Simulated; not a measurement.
# Mg(0001) / 4.25 Å vacuum / Mg(0001) under bias, part 2 of 2

Aim: the current through Mg(0001) / 4.25 Å vacuum / Mg(0001) against voltage, with the density solved under bias.

unnamed code; plane-wave DFT, PBE, PAW files; density and current solved under bias between two reservoirs (Landauer), atoms on ideal sites.

So far. Step 2 (Under bias): The biased cycles converged, and the potential of a lead differs from one period to the next by at most 295 meV, more than the few hundredths of an eV wanted.

## Step 4: The same junction, with changed settings: output.current_voltage.de = 0.02

The run is repeated with changed settings as a check of sensitivity.

This step: plane-wave DFT, PBE, PAW files; density and current solved under bias between two reservoirs (Landauer), atoms on ideal sites; changed: output.current_voltage.de = 0.02.

The input, input.yaml:

```yaml
crystal:
  lattice:
    - [3.20927, 0.0, 0.0]
    - [-1.604635, 2.7793093476, 0.0]
    - [0.0, 0.0, 65.14297]
  atoms:
    - { symbol: Mg, position: [0.3333333333, 0.6666666667, 0.1074559542] }
    - { symbol: Mg, position: [0.6666666667, 0.3333333333, 0.1474474529] }
    - { symbol: Mg, position: [0.3333333333, 0.6666666667, 0.1874389516] }
    - { symbol: Mg, position: [0.6666666667, 0.3333333333, 0.2274304503] }
    - { symbol: Mg, position: [0.3333333333, 0.6666666667, 0.267421949] }
    - { symbol: Mg, position: [0.6666666667, 0.3333333333, 0.3074134477] }
    - { symbol: Mg, position: [0.3333333333, 0.6666666667, 0.3474049464] }
    - { symbol: Mg, position: [0.6666666667, 0.3333333333, 0.3873964451] }
    - { symbol: Mg, position: [0.3333333333, 0.6666666667, 0.4273879438] }
    - { symbol: Mg, position: [0.6666666667, 0.3333333333, 0.4673794425] }
    - { symbol: Mg, position: [0.6666666667, 0.3333333333, 0.5326205575] }
    - { symbol: Mg, position: [0.3333333333, 0.6666666667, 0.5726120562] }
    - { symbol: Mg, position: [0.6666666667, 0.3333333333, 0.6126035549] }
    - { symbol: Mg, position: [0.3333333333, 0.6666666667, 0.6525950536] }
    - { symbol: Mg, position: [0.6666666667, 0.3333333333, 0.6925865523] }
    - { symbol: Mg, position: [0.3333333333, 0.6666666667, 0.732578051] }
    - { symbol: Mg, position: [0.6666666667, 0.3333333333, 0.7725695497] }
    - { symbol: Mg, position: [0.3333333333, 0.6666666667, 0.8125610484] }
    - { symbol: Mg, position: [0.6666666667, 0.3333333333, 0.8525525471] }
    - { symbol: Mg, position: [0.3333333333, 0.6666666667, 0.8925440458] }
kpoints:
  mp_grid: { grid: [7, 7, 1] }
hamiltonian:
  xc: pbe
scf:
  occupations: { method: fermi_dirac, width: 0.1 }
  max_iter: 80
output:
  current_voltage:
    leads: [[4, 6], [14, 16]]
    bias: [0.3, 0.6, 1.0, 1.5, 2.0, 2.5, 3.0]
    kmesh: [16, 16]
    de: 0.02
    electrode_ends: [9, 10]
  write_potential: true
  write_density: true
  volumetric_format: npy
```

Launch:

```sh
dft run input.yaml --threads 8 --pin off --max-ram 14336MiB --backend cpu --events-out ev --progress --plain --runs-dir out
```

Numbers of over 12 decimals in the logs are rounded to 6 here.

What it wrote:

```text
[...]
Crystal: 20 atoms, lattice volume = 581.046 Å³
Basis set: ecut = 420 eV, 11545 PW (Γ)
Bands: 120, of which v1, the nominal top of the filled ones, is band 100 counted from 1 (99 counted from 0)
Symmetry: 12 space group operations
[...]
k-points: 8 of 49 (time reversal used)
[...]
SCF iter   1: F=—  HF=-38475.204187 eV  |F-HF|=—  |Δ(HF+E_count)|=         —  Δρ=1.05e-3  dr2=1.11e0  ethr=1.77e-3  ⟨swp⟩=10.8  Hψ=4359  notcnv=0  defer=22
[...]
SCF iter   6: F=-38475.195384 eV  HF=-38475.195384 eV  |F-HF|=1.61e-8  |Δ(HF+E_count)|=   1.63e-8  Δρ=1.72e-6  dr2=2.47e-8  ethr=5.00e-11  ⟨swp⟩=14.1  Hψ=3336  notcnv=0
SCF 1 converged in 6 iterations: F = -38475.195384 eV  dr2 = 2.47e-8
[...]
bias +0 V, iteration  1: dr2 1.65e-2 eV, mean Fermi level 3.8006 eV
bias +0 V, iteration  2: dr2 2.43e-4 eV, mean Fermi level 3.8049 eV
bias +0 V, iteration  3: dr2 1.24e-5 eV, mean Fermi level 3.8056 eV
bias +0 V, iteration  4: dr2 5.09e-7 eV, mean Fermi level 3.8058 eV
bias +0 V, iteration  5: dr2 1.20e-8 eV, mean Fermi level 3.8059 eV
bias +0.3 V, iteration  1: dr2 1.86e1 eV, mean Fermi level 3.7967 eV
bias +0.3 V, iteration  2: dr2 7.21e-1 eV, mean Fermi level 3.8085 eV
bias +0.3 V, iteration  3: dr2 2.92e-3 eV, mean Fermi level 3.8087 eV
bias +0.3 V, iteration  4: dr2 4.04e-5 eV, mean Fermi level 3.8092 eV
bias +0.3 V, iteration  5: dr2 1.10e-6 eV, mean Fermi level 3.8092 eV
bias +0.3 V, iteration  6: dr2 1.76e-7 eV, mean Fermi level 3.8092 eV
bias +0.3 V, iteration  7: dr2 8.21e-9 eV, mean Fermi level 3.8092 eV
bias +0.6 V, iteration  1: dr2 1.81e-2 eV, mean Fermi level 3.8092 eV
bias +0.6 V, iteration  2: dr2 4.66e-4 eV, mean Fermi level 3.8085 eV
bias +0.6 V, iteration  3: dr2 4.44e-5 eV, mean Fermi level 3.8080 eV
bias +0.6 V, iteration  4: dr2 1.50e-5 eV, mean Fermi level 3.8078 eV
bias +0.6 V, iteration  5: dr2 7.16e-7 eV, mean Fermi level 3.8078 eV
bias +0.6 V, iteration  6: dr2 2.70e-8 eV, mean Fermi level 3.8077 eV
bias +1 V, iteration  1: dr2 1.01e-2 eV, mean Fermi level 3.8044 eV
bias +1 V, iteration  2: dr2 5.18e-4 eV, mean Fermi level 3.8028 eV
bias +1 V, iteration  3: dr2 1.67e-4 eV, mean Fermi level 3.8022 eV
bias +1 V, iteration  4: dr2 1.03e-5 eV, mean Fermi level 3.8020 eV
bias +1 V, iteration  5: dr2 3.05e-6 eV, mean Fermi level 3.8020 eV
bias +1 V, iteration  6: dr2 1.14e-7 eV, mean Fermi level 3.8020 eV
bias +1 V, iteration  7: dr2 5.03e-8 eV, mean Fermi level 3.8020 eV
bias +1.5 V, iteration  1: dr2 2.61e-1 eV, mean Fermi level 3.7908 eV
bias +1.5 V, iteration  2: dr2 1.16e-2 eV, mean Fermi level 3.7898 eV
bias +1.5 V, iteration  3: dr2 2.59e-3 eV, mean Fermi level 3.7903 eV
bias +1.5 V, iteration  4: dr2 3.92e-5 eV, mean Fermi level 3.7901 eV
bias +1.5 V, iteration  5: dr2 3.31e-6 eV, mean Fermi level 3.7901 eV
bias +1.5 V, iteration  6: dr2 2.79e-6 eV, mean Fermi level 3.7901 eV
bias +1.5 V, iteration  7: dr2 2.83e-7 eV, mean Fermi level 3.7901 eV
bias +1.5 V, iteration  8: dr2 8.22e-9 eV, mean Fermi level 3.7901 eV
bias +2 V, iteration  1: dr2 5.45e-1 eV, mean Fermi level 3.7714 eV
bias +2 V, iteration  2: dr2 1.00e-2 eV, mean Fermi level 3.7694 eV
bias +2 V, iteration  3: dr2 2.80e-3 eV, mean Fermi level 3.7701 eV
bias +2 V, iteration  4: dr2 1.79e-5 eV, mean Fermi level 3.7698 eV
bias +2 V, iteration  5: dr2 7.26e-6 eV, mean Fermi level 3.7698 eV
bias +2 V, iteration  6: dr2 3.42e-7 eV, mean Fermi level 3.7698 eV
bias +2 V, iteration  7: dr2 2.96e-8 eV, mean Fermi level 3.7698 eV
[...]
bias +2.5 V, iteration  5: dr2 4.92e-6 eV, mean Fermi level 3.7623 eV
bias +2.5 V, iteration  6: dr2 1.90e-7 eV, mean Fermi level 3.7622 eV
bias +2.5 V, iteration  7: dr2 4.94e-9 eV, mean Fermi level 3.7622 eV
bias +3 V, iteration  1: dr2 6.07e-1 eV, mean Fermi level 3.7603 eV
bias +3 V, iteration  2: dr2 4.86e-2 eV, mean Fermi level 3.7636 eV
bias +3 V, iteration  3: dr2 1.77e-2 eV, mean Fermi level 3.7610 eV
bias +3 V, iteration  4: dr2 2.87e-3 eV, mean Fermi level 3.7623 eV
bias +3 V, iteration  5: dr2 3.96e-4 eV, mean Fermi level 3.7620 eV
bias +3 V, iteration  6: dr2 3.73e-5 eV, mean Fermi level 3.7618 eV
bias +3 V, iteration  7: dr2 3.90e-6 eV, mean Fermi level 3.7617 eV
bias +3 V, iteration  8: dr2 6.49e-7 eV, mean Fermi level 3.7617 eV
bias +3 V, iteration  9: dr2 2.20e-8 eV, mean Fermi level 3.7617 eV
transmission: 108 of 1080 steps passed
transmission: 216 of 1080 steps passed
[...]
transmission: 1140 of 1140 steps passed
[...]
SCF converged after 6 iterations
Free energy (F): -38475.195384 eV
[...]
Internal energy: -38474.905430 eV  (E = F + TS)
E sigma→0 (E₀):  -38475.050407 eV
Entropy (-TS):   -0.289954 eV (-14.498 meV/atom)
Fermi energy:    3.799991 eV
[...]
--- Band table (eV; the first three rows and the last of 8) ---
  k-point 0: bands = [... 96 lower, 0.6805, 0.8539, 1.5375, 1.8152, 2.2620, 2.5766, 3.4042, 3.7086, ... 16 higher]
  k-point 1: bands = [... 96 lower, 1.0652, 1.2375, 1.9195, 2.1992, 2.6310, 2.9466, 3.7773, 4.0780, ... 16 higher]
  k-point 2: bands = [... 96 lower, 2.2041, 2.3717, 3.0446, 3.3196, 3.7348, 4.0441, 4.8276, 5.1156, ... 16 higher]
  k-point 7: bands = [... 96 lower, 4.1110, 4.1406, 4.1413, 4.1638, 4.1693, 4.2078, 4.2835, 4.2891, ... 16 higher]
--- Current–voltage curve ---
[...]
electrodes : end at 30.45 and 34.70 Å
  density    : 169 bands, filled at a thermal energy of 1.000e-1 eV; current at 300 K
[...]
At 0 V the conductance is 2.5446e-5 S, 2.8529e14 S/m².
```

Wall time 9.8 min (8 threads of Arm Neoverse V1, shared host); peak memory 3.5 GiB; 67 min of CPU time.

This step gave:

```yaml
conductance_at_0_v_per_cell: 0.3284 G₀
```

Cell area 8.920 Å². Table of current through one cell, I by bias:

| bias (V) | current through one cell, I (μA) |
| --- | --- |
| 0.00 | 0 |
| 0.30 | 6.61 |
| 0.60 | 10.9 |
| 1.00 | 18.3 |
| 1.50 | 29.9 |
| 2.00 | 42.5 |
| 2.50 | 56.3 |
| 3.00 | 70.4 |

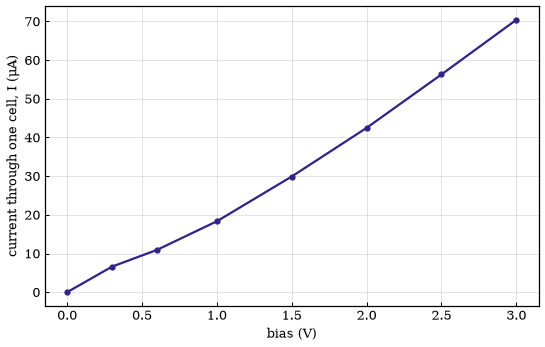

Current through one cell, I, plotted against bias.

Curves for up to five of the biases; the window between the two Fermi levels is ±V/2. Transmission per spin, zone mean against energy, zero at the mean Fermi level; read off at these points:

| energy (eV) | 0 V | 0.6 V | 1.5 V | 2 V | 3 V |
| --- | --- | --- | --- | --- | --- |
| -1.750 | - | - | - | - | 0.139 |
| -1.500 | - | - | - | - | 0.164 |
| -1.250 | - | - | - | 0.193 | 0.182 |
| -1.000 | - | - | 0.200 | 0.211 | 0.215 |
| -0.750 | - | - | 0.181 | 0.205 | 0.245 |
| -0.500 | - | 0.175 | 0.186 | 0.207 | 0.238 |
| -0.250 | 0.266 | 0.215 | 0.191 | 0.225 | 0.300 |
| 0.000 | 0.326 | 0.237 | 0.182 | 0.245 | 0.316 |
| 0.080 | 0.361 | 0.244 | 0.243 | 0.282 | 0.327 |
| 0.180 | 0.390 | 0.229 | 0.285 | 0.276 | 0.350 |
| 0.250 | 0.355 | 0.239 | 0.305 | 0.285 | 0.353 |
| 0.400 | - | 0.335 | 0.298 | 0.364 | 0.330 |
| 0.500 | - | 0.370 | 0.348 | 0.316 | 0.341 |
| 0.750 | - | - | 0.426 | 0.382 | 0.306 |
| 0.860 | - | - | 0.387 | 0.443 | 0.381 |
| 1.000 | - | - | 0.372 | 0.378 | 0.389 |
| 1.250 | - | - | - | 0.386 | 0.441 |
| 1.500 | - | - | - | - | 0.455 |
| 1.750 | - | - | - | - | 0.477 |

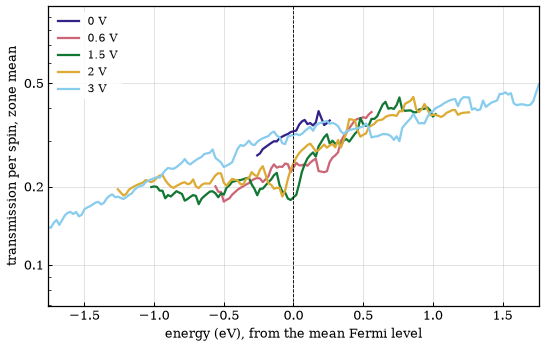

Transmission per spin, zone mean, plotted against energy.

Table of open channels of the leads at 0 V, zone mean by energy, zero at the Fermi level:

| energy (eV) | channels left | channels right |
| --- | --- | --- |
| -0.260 | 0.824 | 0.824 |
| -0.200 | 0.871 | 0.871 |
| -0.140 | 0.941 | 0.941 |
| -0.080 | 0.941 | 0.941 |
| -0.020 | 1.04 | 1.04 |
| 0.000 | 0.918 | 0.918 |
| 0.020 | 1.01 | 1.01 |
| 0.080 | 1.06 | 1.06 |
| 0.140 | 0.941 | 0.941 |
| 0.200 | 1.06 | 1.06 |
| 0.260 | 1.01 | 1.01 |

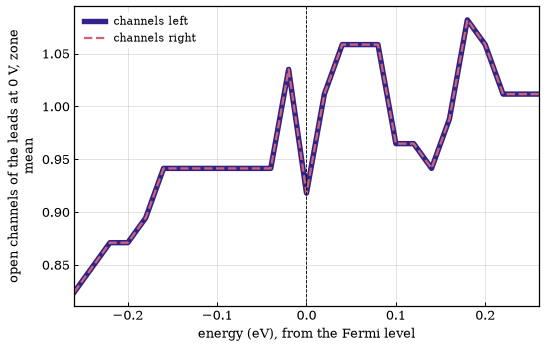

Open channels of the leads at 0 V, zone mean, plotted against energy.

Hartree potential energy less that at 0 V, planar mean against z:

| z (Å) | 0.3 V (eV) | 0.6 V (eV) | 1 V (eV) | 1.5 V (eV) | 2 V (eV) | 2.5 V (eV) | 3 V (eV) |
| --- | --- | --- | --- | --- | --- | --- | --- |
| 0 | -0.00768 | -0.00654 | 0.00479 | 0.00137 | -0.0100 | -0.00762 | 0.00206 |
| 10 | 0.145 | 0.288 | 0.479 | 0.708 | 0.932 | 1.17 | 1.41 |
| 20 | 0.115 | 0.234 | 0.393 | 0.573 | 0.735 | 0.917 | 1.12 |
| 30 | 0.0997 | 0.206 | 0.342 | 0.506 | 0.665 | 0.827 | 1.00 |
| 40 | -0.0951 | -0.195 | -0.338 | -0.483 | -0.599 | -0.764 | -0.971 |
| 50 | -0.128 | -0.264 | -0.444 | -0.672 | -0.898 | -1.12 | -1.34 |
| 60 | -0.148 | -0.289 | -0.481 | -0.720 | -0.977 | -1.21 | -1.44 |

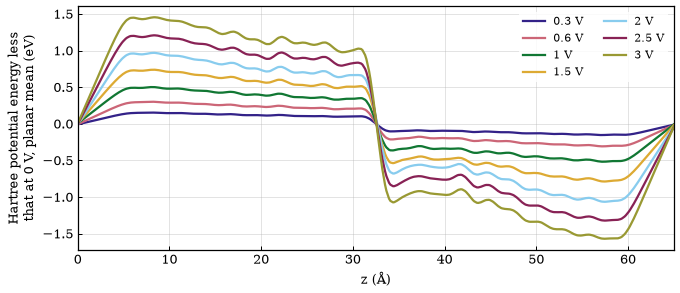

Hartree potential energy less that at 0 V, planar mean against z.

The conductance at 0 V is unchanged within 0.05 %.

## Step 5: What came out

```yaml
conductance_at_0_v: 2.9e14 S/m²
current_density_at_0p3_v: 7.41e13 A/m²
current_density_at_0p6_v: 1.23e14 A/m²
current_density_at_1_v: 2.06e14 A/m²
current_density_at_1p5_v: 3.35e14 A/m²
current_density_at_2_v: 4.76e14 A/m²
current_density_at_2p5_v: 6.31e14 A/m²
current_density_at_3_v: 7.90e14 A/m²
voltage_drop_at_3_v: 2.12 V
```

**Reading.** The junction passes 7.9e14 A/m² at 3 V and has a conductance of 2.9e14 S/m² at 0 V. With 0.33 G0 per surface cell the junction lies between tunnelling and contact. 70.6 % of the bias falls between the cuts in the two leads at 3 V, the rest at the reservoirs. I/V changes by a factor of 1.1 from 0.3 to 3 V: the curve is uneven, with I/V off by more between them. I/V reads 1, 0.83, 0.83, 0.90, 0.96, 1.0 and 1.1 of its value at 0.3 V along the sweep, and the conductance at 0 V is 1.2 of it. At such a bias the atoms are still frozen at their places and the functional is that of the ground state; both are approximations. The leads' potential fails to repeat by up to 295 meV, more than the few hundredths of an eV wanted. On every other k-point the current differs by up to 9.0 % (at 0.3 V), a sign, though no proof, that the mesh serves.

[Logs are printed without paths, hosts, clocks, repeated set-up lines and the standing remarks that a program may print on its own settings, such as how far it seeks lower states.]

[Hosts, paths, dates, database ids (printed as entryN), source tags and the programs' standing remarks are cut or masked in the printed files.]
